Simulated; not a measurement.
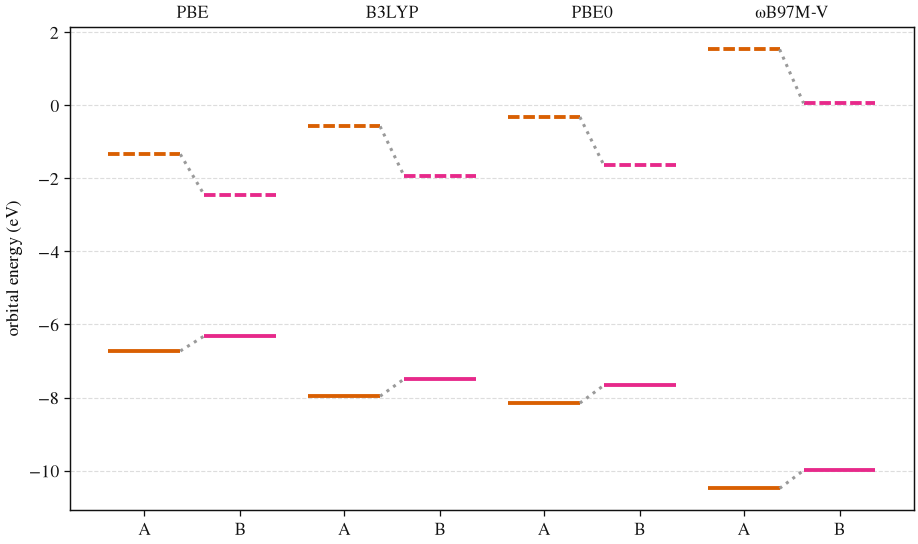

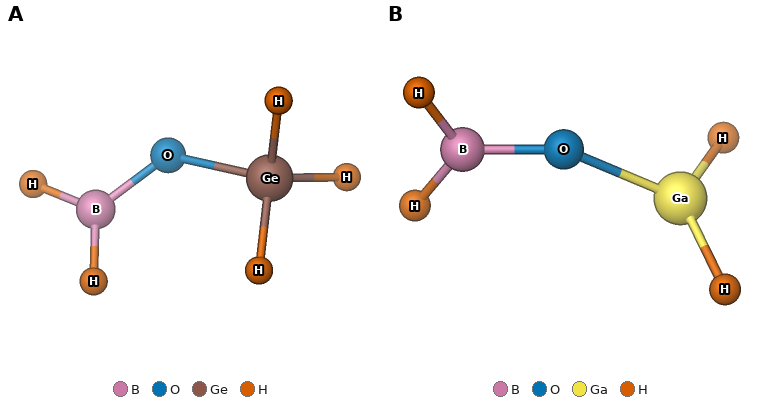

One change: A, BGeH₅O (SMILES B[O][GeH3]), becomes B, GaBH₄O (SMILES B[O][GaH2]). GeH₃ on O is replaced by GaH₂. HOMO (solid) and LUMO (dashed) computed in def2-TZVPP at PBE0-D4/def2-TZVP geometries, both minima by their frequencies, gas phase. Empty levels above zero depend strongly on the basis.

What does the change do to HOMO and LUMO?

Answer. PBE: the HOMO rises by 0.41 eV, the LUMO falls by 1.12 eV, and the separation goes from 5.39 to 3.86 eV. B3LYP: the HOMO rises by 0.47 eV, the LUMO falls by 1.35 eV, and the separation goes from 7.39 to 5.56 eV. PBE0: the HOMO rises by 0.49 eV, the LUMO falls by 1.31 eV, and the separation goes from 7.83 to 6.03 eV. ωB97M-V: the HOMO rises by 0.49 eV, the LUMO falls by 1.48 eV, and the separation goes from 12.02 to 10.05 eV.

Do the functionals agree on the effect?

Answer. They agree on the direction for both levels; the HOMO shift lies between 0.41 and 0.49 eV and the LUMO shift between −1.48 and −1.12 eV, while the separations themselves differ by up to 6.6 eV between functionals.
